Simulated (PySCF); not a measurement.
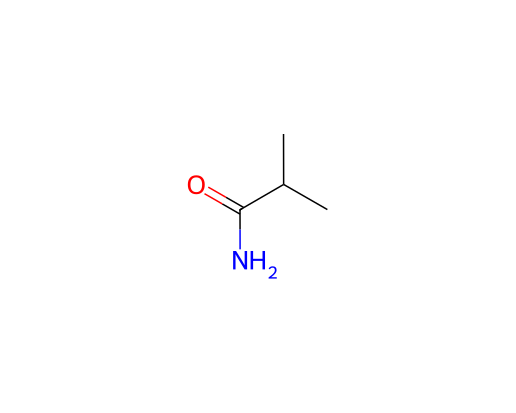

Skeletal drawing of a molecule.

Give its SMILES.

CC(C)C(N)=O

What is the molecular formula?

C4H9NO.

An optimisation with PBE0-D3(BJ)/def2-SVP gave a structure of which point group?

C1. Other conformers may differ.

More results for the same structure follow; atom numbers are the same in all pictures, views and colours differ. The computed structure is the end point of a PBE0-D3(BJ)/def2-SVP optimisation. No frequency run is at hand to confirm it as a minimum.

**Shape**

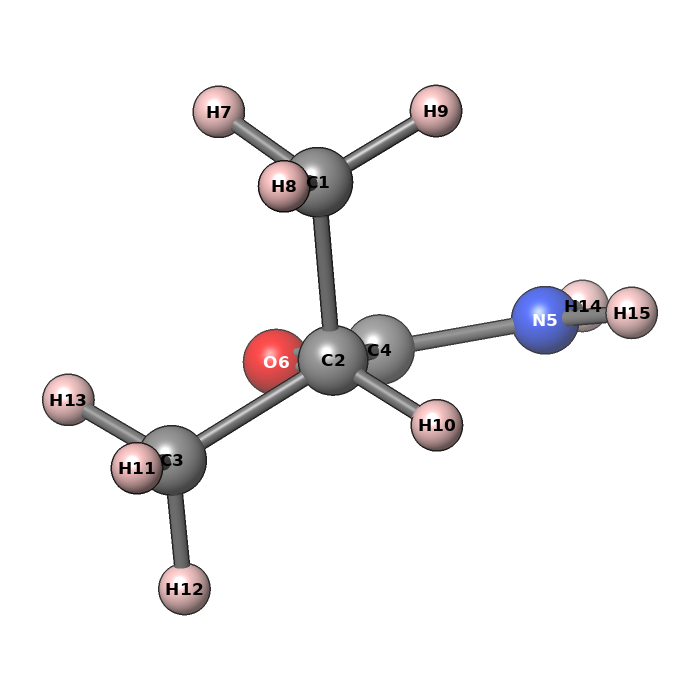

C4 lies behind C2. The molecule seen a little off the C2–C4 bond, C2 in front. Depth is shown by fading: the farther an atom, the more it takes the colour of the background. No frequency run is at hand to confirm it as a minimum.

What is the torsion angle C1–C2–C4–O6? The sign is positive where the front bond must turn clockwise to cover the back bond.

−98°, about perpendicular.

**Dipole moment**

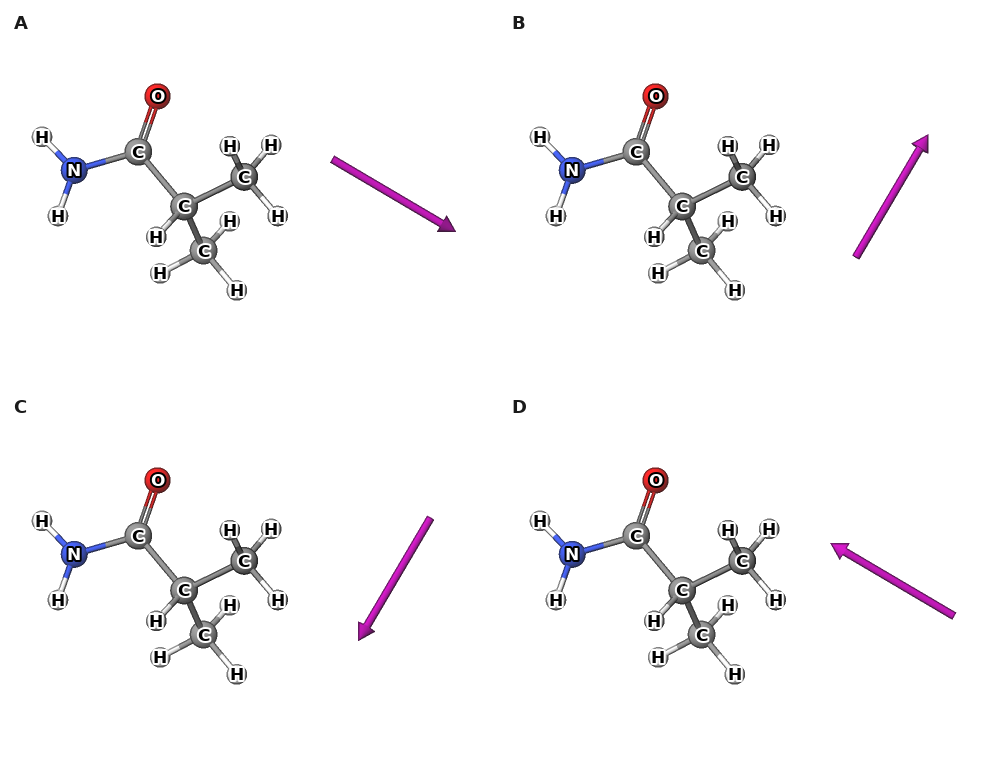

The same molecule four times, each with an arrow. No frequency run is at hand to confirm it as a minimum. Properties computed with PBE0/pcSseg-1, gas phase (PySCF 2.14.0).

Which arrow points along the dipole moment, from the negative to the positive end?

C. The dipole moment is 3.72 D.

**NMR shielding**

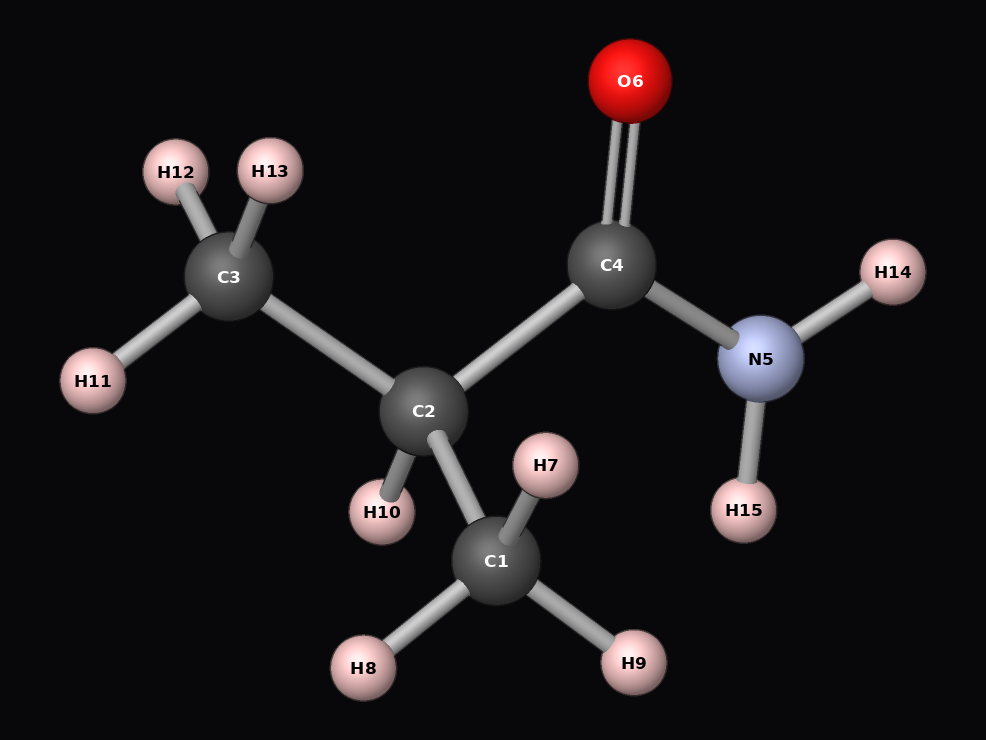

The questions are on isotropic NMR shieldings of the H atoms. No frequency run is at hand to confirm it as a minimum. Method: GIAO PBE0/pcSseg-1 NMR shielding, non-relativistic, gas phase (PySCF 2.14.0).

List the isotropic NMR shieldings of the H atoms.

```csv
atom,σ (ppm)
H7,30.15
H8,30.21
H9,30.09
H10,29.49
H11,30.66
H12,30.21
H13,29.77
H14,27.03
H15,26.82
```

**Quadrupole coupling**

No frequency run is at hand to confirm it as a minimum. Electric field gradients from the ground-state density, PBE0/pcSseg-1 (PySCF 2.14.0), non-relativistic apart from any core potentials.

Give the largest field-gradient component, the quadrupole coupling constant and the asymmetry for 14N at N5 (Q = 20.44 mb), 17O at O6 (Q = −25.6 mb).

```
atom  V_zz (a.u.)  e²qQ/h (MHz)     η
  N5       −0.993         −4.77  0.02
  O6       −1.626          9.78  0.03
```

Wall-clock times with 15 atoms in the input: PBE0/pcSseg-1 NMR shielding, 15 s; PBE0-D3(BJ)/def2-SVP geometry optimisation, 33 s. They ran on one thread of Intel Xeon at 2.3 GHz. This isn't a like-for-like benchmark. The hosts were shared, so the times are rough.
